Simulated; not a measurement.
# Ag2B3: candidate structures

Aim: relax 2 candidate structures of Ag2B3 by the same steps and rank them by energy.

Method: DFT PBE, scalar-relativistic, plane waves, PAW.

**1. Starting point**

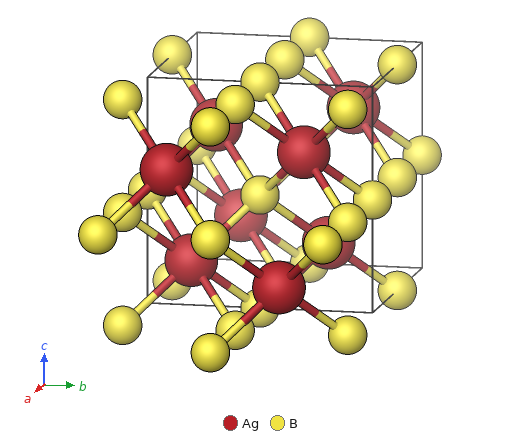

Start, viewed slightly off an axis; silver red, boron yellow. 2×1×1 cells are drawn. Atoms on the faces are drawn again on the opposite ones.

Structure file:

```cif
data_structure
_symmetry_space_group_name_H-M 'P 1'
_symmetry_Int_Tables_number 1
_cell_length_a 5.1208
_cell_length_b 5.1208
_cell_length_c 5.1208
_cell_angle_alpha 90.000
_cell_angle_beta 90.000
_cell_angle_gamma 90.000
_cell_volume 134.28
loop_
_atom_site_label
_atom_site_type_symbol
_atom_site_fract_x
_atom_site_fract_y
_atom_site_fract_z
_atom_site_occupancy
Ag1 Ag 0.25000 0.25000 0.25000 1
Ag2 Ag 0.25000 0.75000 0.75000 1
Ag3 Ag 0.75000 0.75000 0.25000 1
Ag4 Ag 0.75000 0.25000 0.75000 1
B1 B 0.00000 0.50000 0.50000 1
B2 B 0.00000 0.50000 0.00000 1
B3 B 0.50000 0.00000 0.50000 1
B4 B 0.00000 0.00000 0.50000 1
B5 B 0.50000 0.00000 0.00000 1
B6 B 0.50000 0.50000 0.00000 1
```

This is candidate A: Mg3P2 type (Pn-3m, No. 224).

**2. Quick check of gap, pressure and forces (candidate A)**

File input.yaml:

```yaml
crystal:
  lattice:
    - [5.1207768433, 0.0, 0.0]
    - [0.0, 5.1207768433, 0.0]
    - [0.0, 0.0, 5.1207768433]
  atoms:
    - { symbol: Ag, position: [0.25, 0.25, 0.25] }
    - { symbol: Ag, position: [0.25, 0.75, 0.75] }
    - { symbol: Ag, position: [0.75, 0.75, 0.25] }
    - { symbol: Ag, position: [0.75, 0.25, 0.75] }
    - { symbol: B, position: [0.0, 0.5, 0.5] }
    - { symbol: B, position: [0.0, 0.5, 0.0] }
    - { symbol: B, position: [0.5, 0.0, 0.5] }
    - { symbol: B, position: [0.0, 0.0, 0.5] }
    - { symbol: B, position: [0.5, 0.0, 0.0] }
    - { symbol: B, position: [0.5, 0.5, 0.0] }
basis:
  ecutwfc: 420
kpoints:
  mp_grid: { grid: [4, 4, 4] }
hamiltonian:
  xc: pbe
scf:
  occupations: { method: gaussian, width: 0.1 }
  lower_state_search: "off"
output:
  forces: true
  stress: true
  eigenvalues: true
```

Command:

```
> dft run input.yaml --threads 1 --pin off --max-ram 2560MiB --backend cpu --events-out ev --progress --plain --runs-dir out
```

Standard output (excerpt; [...] marks lines left out):

```text
Warning: RAYON_NUM_THREADS=1 ignored (pool sized by the plan → 1); use --threads N
[...]
Pseudopotentials: kind: paw
Pseudopotential: Ag, paw, valence charge 19, recommended cutoff 420 eV (normal), Ag.paw
Pseudopotential: B, paw, valence charge 3, recommended cutoff 420 eV (normal), B.paw
Functional definition: PBE
[...]
Crystal: 10 atoms, lattice volume = 134.279 Å³
Basis set: ecut = 420 eV, 2601 PW (Γ), exchange–correlation on 72×72×72 points (8 copies of the dense FFT grid, shifted against one another)
Bands: 57, of which v1, the nominal top of the filled ones, is band 47 counted from 1 (46 counted from 0)
Symmetry: 48 space group operations
Space group: Pn-3m (ITA 224), of the structure as read, at distance tolerance 5.1e-5 Å
[...]
Entropy (-TS):   -0.012900 eV (-1.290 meV/atom)
Fermi energy:    11.405195 eV
[...]
--- Forces (eV/Å), atoms counted from 1 ---
  atom   1  Ag     0.00000000    -0.00000000    -0.00000000
  atom   2  Ag     0.00000000    -0.00000000     0.00000000
  atom   3  Ag     0.00000000    -0.00000000     0.00000000
  atom   4  Ag     0.00000000    -0.00000000    -0.00000000
  atom   5  B      0.00000000     0.00000000    -0.00000000
  atom   6  B      0.00000000     0.00000000    -0.00000000
  atom   7  B      0.00000000     0.00000000     0.00000000
  atom   8  B      0.00000000     0.00000000     0.00000000
[...]
--- Stress (GPa, compression-positive) ---
        1.110346       0.000000       0.000000
       -0.000000       1.110346      -0.000000
        0.000000       0.000000       1.110346
  P = ⅓ Tr σ = 1.1103 GPa (11.103 kbar)
--- Band table (eV; the first three rows and the last of 10) ---
[...]
```

Run time: 3.6 s. Hardware: 1 thread of Arm Neoverse V2, shared host; peak memory 0.37 GiB.

From the probe: pressure 1.1 GPa, largest force 0.00 eV/Å, gap on this mesh none (metal). By this gap the next run takes a mesh of 8×8×8.

**3. The relaxation (candidate A)**

input.yaml, as its differences from that of step 2:

```diff
@@ -19,3 +19,3 @@
 kpoints:
-  mp_grid: { grid: [4, 4, 4] }
+  mp_grid: { grid: [8, 8, 8] }
 hamiltonian:
@@ -24,3 +24,2 @@
   occupations: { method: gaussian, width: 0.1 }
-  lower_state_search: "off"
 output:
@@ -29 +28,6 @@
   eigenvalues: true
+relax:
+  adjacent_minimum: "off"
+  f_tol: 0.01
+  max_steps: 80
+  cell: { stress_tol: 0.05 }
```

Command:

```
> dft run input.yaml --threads 1 --pin off --max-ram 2560MiB --backend cpu --events-out ev --progress --plain --runs-dir out
```

Standard output:

```text
Warning: RAYON_NUM_THREADS=1 ignored (pool sized by the plan → 1); use --threads N
Engine: dft, aarch64-unknown-linux-gnu
[... 4 set-up lines as earlier in the session ...]
  parameter kappa = 0.804
  parameter beta = 0.06672455060314922
  exchange = pbe_x(kappa = kappa, mu = beta*pi^2/3)
  correlation = pbe_c(beta = beta)
Crystal: 10 atoms, lattice volume = 134.279 Å³
Basis set: ecut = 420 eV, 2601 PW (Γ), exchange–correlation on 72×72×72 points (8 copies of the dense FFT grid, shifted against one another)
Bands: 57, of which v1, the nominal top of the filled ones, is band 47 counted from 1 (46 counted from 0)
[... 2 set-up lines as earlier in the session ...]
k-points: 35 of 512
Non-local potential: Ag, projectors of the file, l = 0: 3, l = 1: 2, l = 2: 2, l = 3: 1
Non-local potential: B, projectors of the file, l = 0: 2, l = 1: 2, l = 2: 1
PAW form: soft (Blöchl's): semilocal exchange-correlation on the pseudo side does not see the compensation charge
PAW one-centre angular grid: Ag, 590 points (default); XC on 64 Gauss nodes
PAW one-centre angular grid: B, 110 points (default); XC on 64 Gauss nodes
Initial density: superposition of atomic densities (neutral atoms: chi_scale 0, normalization atom), corrected by the library's trained network
Initial wavefunctions: pseudopotential atomic-orbital guess
Functional: x = pbe(κ = 0.804, μ = 0.2195149727645171), c = pbe(β = 0.06672455060314922)
SCF iter   1: F=—  HF=-31282.907045 eV  |F-HF|=—  |Δ(HF+E_count)|=         —  Δρ=4.49e-3  dr2=2.45e-2  ethr=1.77e-3  ⟨swp⟩=5.6  Hψ=6603  notcnv=0  defer=13
preconditioner: auto → Kerker (q_TF=auto, 2.571 Å⁻¹)  [metal: Δε(μ)=0.022 eV  Ē_g=8.259 eV  σ=0.100 eV  W_gap=0.12  n_scr=32 (ndim 8)  ℏωp=25.2 eV  f_vac=0.009  D(μ)=4.21/eV (n_scr^D=26)]
SCF iter   2: F=—  HF=-31282.902810 eV  |F-HF|=—  |Δ(HF+E_count)|=   4.23e-3  Δρ=2.05e-3  dr2=6.49e-3  ethr=2.61e-5  ⟨swp⟩=2.1  Hψ=3242  notcnv=0  defer=14
SCF iter   3: F=—  HF=-31282.901754 eV  |F-HF|=—  |Δ(HF+E_count)|=   1.06e-3  Δρ=8.67e-4  dr2=1.77e-3  ethr=6.90e-6  ⟨swp⟩=2.2  Hψ=2508  notcnv=0  defer=14
SCF iter   4: F=—  HF=-31282.901321 eV  |F-HF|=—  |Δ(HF+E_count)|=   4.34e-4  Δρ=2.73e-4  dr2=1.37e-4  ethr=1.88e-6  ⟨swp⟩=2.1  Hψ=2856  notcnv=0  defer=14
SCF iter   5: F=—  HF=-31282.901341 eV  |F-HF|=—  |Δ(HF+E_count)|=   2.06e-5  Δρ=7.53e-5  dr2=9.58e-6  ethr=1.46e-7  ⟨swp⟩=2.0  Hψ=2930  notcnv=0  defer=14
SCF iter   6: F=—  HF=-31282.901410 eV  |F-HF|=—  |Δ(HF+E_count)|=   6.89e-5  Δρ=1.56e-5  dr2=3.11e-7  ethr=1.02e-8  ⟨swp⟩=2.0  Hψ=2945  notcnv=0  defer=14
SCF iter   7: F=-31282.901411 eV  HF=-31282.901411 eV  |F-HF|=1.49e-8  |Δ(HF+E_count)|=   3.91e-7  Δρ=4.89e-6  dr2=3.79e-8  ethr=1.06e-10  ⟨swp⟩=8.3  Hψ=7690  notcnv=0
SCF 1 converged in 7 iterations: F = -31282.901411 eV  dr2 = 3.79e-8
relax step   1: F+E_penalty+E_count = -31282.90141058 eV  Δ(F+E_penalty+E_count) = +0.000e0 eV  max|allowed force component| = 5.378e-18 eV/Å  Δτ_max = 0.0000 Å  P = +0.626 GPa  Ω = 134.279 Å³  (7 SCF iters, dr2 threshold 1.00e-7 eV, accepted)
Crystal: 10 atoms, lattice volume = 134.862 Å³
Initial density: handed on by an earlier stage of this run
Initial wavefunctions: those handed on with the density
iter 1 solved again at ethr=1.51e-6 eV; its pass at ethr=3.10e-3 eV (dr2=1.42e-3 eV) is discarded
SCF iter   1: F=—  HF=-31282.902694 eV  |F-HF|=—  |Δ(HF+E_count)|=         —  Δρ=9.54e-4  dr2=1.75e-3  ethr=1.51e-6  ⟨swp⟩=2.3  Hψ=8005  notcnv=0
preconditioner: auto → Kerker (q_TF=auto, 2.569 Å⁻¹)  [metal: Δε(μ)=0.006 eV  Ē_g=8.228 eV  σ=0.100 eV  W_gap=0.03  n_scr=32 (ndim 8)  ℏωp=25.2 eV  f_vac=0.009  D(μ)=4.16/eV (n_scr^D=26)]
SCF iter   2: F=—  HF=-31282.902297 eV  |F-HF|=—  |Δ(HF+E_count)|=   3.96e-4  Δρ=3.04e-4  dr2=1.21e-4  ethr=1.51e-6  ⟨swp⟩=2.0  Hψ=2911  notcnv=0
SCF iter   3: F=—  HF=-31282.902315 eV  |F-HF|=—  |Δ(HF+E_count)|=   1.72e-5  Δρ=1.50e-4  dr2=2.98e-5  ethr=1.28e-7  ⟨swp⟩=2.4  Hψ=2861  notcnv=0
SCF iter   4: F=-31282.902307 eV  HF=-31282.902307 eV  |F-HF|=1.57e-7  |Δ(HF+E_count)|=   7.65e-6  Δρ=2.27e-5  dr2=8.12e-7  ethr=1.04e-9  ⟨swp⟩=3.8  Hψ=9084  notcnv=0
SCF 2 converged in 4 iterations: F = -31282.902307 eV  dr2 = 8.12e-7
relax step   2: F+E_penalty+E_count = -31282.90230677 eV  Δ(F+E_penalty+E_count) = -8.962e-4 eV  max|allowed force component| = 4.516e-17 eV/Å  Δτ_max = 0.0000 Å  P = +0.112 GPa  Ω = 134.862 Å³  energy of the carried Pulay correction = -4.439e-4 eV  (4 SCF iters, dr2 threshold 9.79e-7 eV, accepted)
Crystal: 10 atoms, lattice volume = 134.990 Å³
iter 1 solved again at ethr=7.17e-8 eV; its pass at ethr=3.10e-3 eV (dr2=6.74e-5 eV) is discarded
SCF iter   1: F=—  HF=-31282.902214 eV  |F-HF|=—  |Δ(HF+E_count)|=         —  Δρ=2.01e-4  dr2=8.18e-5  ethr=7.17e-8  ⟨swp⟩=2.4  Hψ=7862  notcnv=0
preconditioner: auto → Kerker (q_TF=auto, 2.569 Å⁻¹)  [metal: Δε(μ)=0.006 eV  Ē_g=8.212 eV  σ=0.100 eV  W_gap=0.03  n_scr=32 (ndim 8)  ℏωp=25.2 eV  f_vac=0.009  D(μ)=4.15/eV (n_scr^D=26)]
SCF iter   2: F=—  HF=-31282.902267 eV  |F-HF|=—  |Δ(HF+E_count)|=   5.30e-5  Δρ=7.11e-5  dr2=7.56e-6  ethr=7.17e-8  ⟨swp⟩=2.0  Hψ=2893  notcnv=0
SCF iter   3: F=—  HF=-31282.902256 eV  |F-HF|=—  |Δ(HF+E_count)|=   1.14e-5  Δρ=3.58e-5  dr2=2.13e-6  ethr=8.04e-9  ⟨swp⟩=1.9  Hψ=2376  notcnv=0
SCF iter   4: F=—  HF=-31282.902255 eV  |F-HF|=—  |Δ(HF+E_count)|=   3.92e-7  Δρ=6.74e-6  dr2=1.09e-7  ethr=2.27e-9  ⟨swp⟩=2.0  Hψ=3080  notcnv=0
SCF iter   5: F=-31282.902255 eV  HF=-31282.902255 eV  |F-HF|=3.46e-10  |Δ(HF+E_count)|=   1.40e-8  Δρ=2.75e-6  dr2=1.29e-8  ethr=3.35e-11  ⟨swp⟩=4.0  Hψ=6539  notcnv=0
SCF 3 converged in 5 iterations: F = -31282.902255 eV  dr2 = 1.29e-8
relax step   3: F+E_penalty+E_count = -31282.90225527 eV  Δ(F+E_penalty+E_count) = +5.150e-5 eV  max|allowed force component| = 7.407e-17 eV/Å  Δτ_max = 0.0000 Å  P = +0.002 GPa  Ω = 134.990 Å³  energy of the carried Pulay correction = -5.412e-4 eV  (5 SCF iters, dr2 threshold 3.15e-8 eV, accepted)
Initial wavefunctions: pseudopotential atomic-orbital guess (no wavefunctions were taken with the density)
iter 1 solved again at ethr=9.95e-8 eV; its pass at ethr=3.10e-3 eV (dr2=9.35e-5 eV) is discarded
SCF iter   1: F=—  HF=-31282.902704 eV  |F-HF|=—  |Δ(HF+E_count)|=         —  Δρ=1.37e-5  dr2=4.84e-8  ethr=9.95e-8  ⟨swp⟩=3.4  Hψ=11422  notcnv=0
preconditioner: auto → Kerker (q_TF=auto, 2.569 Å⁻¹)  [metal: Δε(μ)=0.006 eV  Ē_g=8.210 eV  σ=0.100 eV  W_gap=0.03  n_scr=32 (ndim 8)  ℏωp=25.2 eV  f_vac=0.009  D(μ)=4.15/eV (n_scr^D=26)]
SCF iter   2: F=—  HF=-31282.902768 eV  |F-HF|=—  |Δ(HF+E_count)|=   6.43e-5  Δρ=7.21e-6  dr2=1.75e-8  ethr=5.15e-11  ⟨swp⟩=2.9  Hψ=4210  notcnv=0
SCF iter   3: F=—  HF=-31282.902768 eV  |F-HF|=—  |Δ(HF+E_count)|=   2.76e-8  Δρ=1.91e-6  dr2=3.32e-9  ethr=1.86e-11  ⟨swp⟩=2.0  Hψ=3075  notcnv=0
SCF iter   4: F=—  HF=-31282.902768 eV  |F-HF|=—  |Δ(HF+E_count)|=   1.44e-9  Δρ=5.59e-7  dr2=8.70e-10  ethr=3.53e-12  ⟨swp⟩=2.9  Hψ=3806  notcnv=0
SCF iter   5: F=-31282.902768 eV  HF=-31282.902768 eV  |F-HF|=1.46e-11  |Δ(HF+E_count)|=  1.89e-10  Δρ=1.66e-7  dr2=3.29e-11  ethr=1.00e-12  ⟨swp⟩=2.9  Hψ=7197  notcnv=0
SCF 4 converged in 5 iterations: F = -31282.902768 eV  dr2 = 3.29e-11
relax step   4: F+E_penalty+E_count = -31282.90276787 eV  Δ(F+E_penalty+E_count) = -5.126e-4 eV  max|allowed force component| = 7.407e-17 eV/Å  Δτ_max = 0.0000 Å  P = +0.002 GPa  Ω = 134.990 Å³  stress off target by 2.47e-3 GPa  SCF on the basis re-selected at this cell (its energy is not comparable with the rows above)  (5 SCF iters)
basis re-selected at this cell: Δ(F+E_penalty+E_count) = -5.126e-4 eV, ΔP = +0.001 GPa vs the last step (what re-selecting the basis moved, of the pressure what is left beyond the Pulay correction that the steps carried, after the strain that the cell walked since its last selection, with what the two solves' SCF thresholds leave and, on support functions, any second-order correction that the steps lacked; it is no measure of the basis error at this ecutwfc). This SCF's stress stands 2.47e-3 GPa from its target on what of the cell is left free (relax.cell.stress_tol is 5.00e-2 GPa) and its largest allowed force component is 7.41e-17 eV/Å (relax.f_tol is 1.00e-2 eV/Å): within both
SCF converged after 5 iterations
Free energy (F): -31282.902768 eV
Harris-Foulkes:  -31282.902768 eV  (|F-HF|=1.46e-11)
Internal energy: -31282.882005 eV  (E = F + TS)
E sigma→0 (E₀):  -31282.892386 eV
Entropy (-TS):   -0.020763 eV (-2.076 meV/atom)
Fermi energy:    11.418292 eV
--- Per-component energies (eV) ---
  E_band       = -1370.560095
  E_kinetic    = 2353.580054
  E_local      = -11867.775975  (includes V_loc(G=0)·N_el)
  E_nonlocal   = 378.619667
  E_hartree    = 5278.635052
  E_xc         = -923.622900
  E_vxc        = -1157.725361  (∫ρ·V_xc dr)
  E_paw        = -16061.675673  (= ΣΔE_a)
  E_vpaw       = -1634.529275  (= ΣTr[D̂ρ^β])
  E_aug_tail   = 0.001150  (compensation charges beyond the density's cutoff)
  E_ewald      = -10440.643380
  E_smearing   = -0.020763  (= −TS)
  E_closure    = 0.000000  (closes the sum)
  Σ components = -31282.902768   (vs F -31282.902768, Δ=0.00e0)
--- Forces (eV/Å), atoms counted from 1 ---
  atom   1  Ag    -0.00000000     0.00000000    -0.00000000
  atom   2  Ag    -0.00000000     0.00000000     0.00000000
  atom   3  Ag    -0.00000000     0.00000000    -0.00000000
  atom   4  Ag    -0.00000000     0.00000000    -0.00000000
  atom   5  B     -0.00000000    -0.00000000     0.00000000
  atom   6  B     -0.00000000    -0.00000000    -0.00000000
  atom   7  B      0.00000000     0.00000000     0.00000000
  atom   8  B     -0.00000000     0.00000000     0.00000000
  atom   9  B      0.00000000     0.00000000    -0.00000000
  atom  10  B      0.00000000    -0.00000000    -0.00000000
  max |Σ_I F_I| component: 2.31e-18 eV/Å
--- Stress (GPa, compression-positive) ---
        0.002475       0.000000      -0.000000
        0.000000       0.002475      -0.000000
       -0.000000      -0.000000       0.002475
  P = ⅓ Tr σ = 0.0025 GPa (0.025 kbar)
--- Band table (eV; the first three rows and the last of 35) ---
  k-point 0: bands = ["-81.9407", "-81.9401", "-81.9401", "-81.9401", "-45.4572", "-45.4572", "-45.4516", "-45.4516", "-45.4516", "-45.4483", "-45.4483", "-45.4483", "-45.2186", "-45.2129", "-45.2129", "-45.2129", "0.3786", "3.1279", "3.1279", "3.9220", "3.9220", "3.9220", "4.1486", "4.1486", "4.8466", "4.8466", "4.8466", "5.6247", "5.6247", "5.6247", "5.7071", "6.0447", "6.0447", "6.2265", "6.2265", "6.2265", "6.3525", "6.3525", "6.3525", "7.9466", "8.7598", "8.7598", "8.7598", "8.8466", "8.8466", "8.8466", "11.2653", "11.2653", "11.2653", "12.8895", "12.8895", "15.9319", "15.9319", "15.9319", "16.8161", "16.9146", "16.9146"]
  k-point 1: bands = ["-81.9407", "-81.9402", "-81.9401", "-81.9401", "-45.4570", "-45.4568", "-45.4518", "-45.4515", "-45.4515", "-45.4487", "-45.4484", "-45.4484", "-45.2184", "-45.2131", "-45.2129", "-45.2129", "0.4562", "3.1453", "3.1622", "3.5050", "3.9767", "3.9767", "4.0497", "4.2102", "4.8765", "4.8765", "4.9781", "5.5682", "5.5682", "5.7280", "5.7810", "6.0137", "6.0557", "6.1558", "6.1558", "6.2952", "6.3118", "6.3118", "6.3426", "7.7761", "8.6168", "8.6658", "8.6658", "9.0500", "9.0500", "9.3464", "10.9863", "11.3038", "11.3038", "13.0651", "13.0942", "15.4971", "15.4971", "15.6873", "16.6224", "17.0485", "17.0485"]
  k-point 2: bands = ["-81.9406", "-81.9402", "-81.9401", "-81.9401", "-45.4564", "-45.4559", "-45.4524", "-45.4512", "-45.4512", "-45.4496", "-45.4487", "-45.4487", "-45.2178", "-45.2137", "-45.2129", "-45.2129", "0.6863", "2.8475", "3.1994", "3.2633", "3.8389", "4.0876", "4.1335", "4.1335", "4.9608", "4.9608", "5.1931", "5.3894", "5.3894", "5.7806", "5.9345", "5.9803", "5.9803", "6.0869", "6.1447", "6.2471", "6.2471", "6.3297", "6.3401", "7.8300", "8.2472", "8.5578", "8.5578", "9.4014", "9.4014", "10.3244", "10.3789", "11.4554", "11.4554", "13.3403", "13.6506", "14.6334", "14.6334", "15.3246", "15.8841", "17.2420", "17.2420"]
  k-point 34: bands = ["-81.9403", "-81.9403", "-81.9403", "-81.9403", "-45.4566", "-45.4566", "-45.4566", "-45.4489", "-45.4489", "-45.4489", "-45.4487", "-45.4487", "-45.2190", "-45.2128", "-45.2128", "-45.2128", "2.0695", "2.0695", "2.0695", "4.1043", "4.1043", "4.1043", "4.5049", "4.5049", "4.5049", "4.7824", "4.7824", "5.4069", "5.4069", "5.4069", "5.6531", "6.0680", "6.0680", "6.2023", "6.2023", "6.2023", "6.2197", "6.2197", "6.2197", "7.3870", "7.7833", "7.7833", "7.7833", "7.9254", "11.9571", "11.9571", "11.9571", "12.4562", "12.4562", "13.7240", "13.7240", "13.7240", "15.5297", "15.5297", "15.5297", "15.8097", "15.8097"]
--- Relaxed structure (3 steps of the walk, 3 accepted, 1 SCFs on fresh bases) ---
  F+E_penalty+E_count = -31282.90276787 eV   max|allowed force component| = 7.407e-17 eV/Å   (the final SCF, on the basis selected at the relaxed cell)
  cell:  # Å, volume = 134.9902 Å³
    - [5.129803536144354, 9.62964972193618e-35, -3.2098832406453924e-35]
    - [9.62964972193618e-35, 5.129803536144354, 0.0]
    - [-3.2098832406453924e-35, 0.0, 5.129803536144354]
  atoms:
    - { symbol: Ag, position: [0.25, 0.25, 0.25] }
    - { symbol: Ag, position: [0.25, 0.75, 0.75] }
    - { symbol: Ag, position: [0.75, 0.75, 0.25] }
    - { symbol: Ag, position: [0.75, 0.25, 0.75] }
    - { symbol: B, position: [3.224773339216583e-36, 0.5, 0.5] }
    - { symbol: B, position: [1.3410845542057117e-35, 0.5, 2.9666935290773065e-35] }
    - { symbol: B, position: [0.5, -6.388332302214176e-36, 0.5] }
    - { symbol: B, position: [1.0276669479644648e-35, 3.014195885023245e-36, 0.5] }
    - { symbol: B, position: [0.5, -1.1998017738922966e-37, -7.943177458176605e-36] }
    - { symbol: B, position: [0.5, 0.5, -6.376089426970375e-36] }
```

Run time: 51 s. Hardware: 1 thread of Arm Neoverse V2, shared host; peak memory 0.48 GiB.

The steps of the relaxation:

| step | E - E(step 1) (eV/cell) | largest force component (eV/Å) | pressure (GPa) | volume (Å³) |
| --- | --- | --- | --- | --- |
| 1 | 0.0000 | 0.0000 | 0.63 | 134.28 |
| 2 | -0.0009 | 0.0000 | 0.11 | 134.86 |
| 3 | -0.0008 | 0.0000 | 0.00 | 134.99 |
| 4 | -0.0014 | 0.0000 | 0.00 | 134.99 |

Step 1 is the start. Step 4 repeats the geometry before it on a plane-wave basis chosen anew for that cell, so its energy need not be comparable with the rows above.

|  | before | after | change |
| --- | --- | --- | --- |
| a (Å) | 5.121 | 5.130 | +0.2 % |
| b (Å) | 5.121 | 5.130 | +0.2 % |
| c (Å) | 5.121 | 5.130 | +0.2 % |
| volume (Å³/atom) | 13.43 | 13.50 | +0.5 % |
| shortest distance (Å) | 2.217 | 2.221 | +0.2 % |
| space group (0.01 Å) | Pn-3m | Pn-3m | same |

The run keeps the 48 symmetry operations of the start, so it could not have lowered the symmetry.

**4. Candidate B: A-type sesquioxide type (P-3m1, No. 164)**

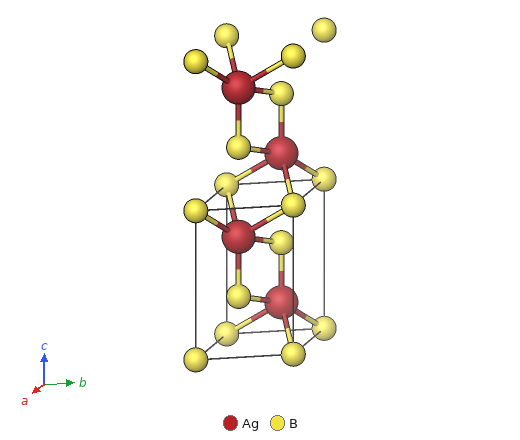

The start of candidate B, seen slightly off an axis (silver red, boron yellow); 1×1×2 cells, with atoms on the faces drawn twice.

```cif
data_structure
_symmetry_space_group_name_H-M 'P 1'
_symmetry_Int_Tables_number 1
_cell_length_a 3.4889
_cell_length_b 3.4889
_cell_length_c 5.4282
_cell_angle_alpha 90.000
_cell_angle_beta 90.000
_cell_angle_gamma 120.000
_cell_volume 57.22
loop_
_atom_site_label
_atom_site_type_symbol
_atom_site_fract_x
_atom_site_fract_y
_atom_site_fract_z
_atom_site_occupancy
Ag1 Ag 0.33333 0.66667 0.24500 1
Ag2 Ag 0.66667 0.33333 0.75500 1
B1 B 0.00000 0.00000 0.00000 1
B2 B 0.33333 0.66667 0.64500 1
B3 B 0.66667 0.33333 0.35500 1
```

(Continued in part 2 of 4.)
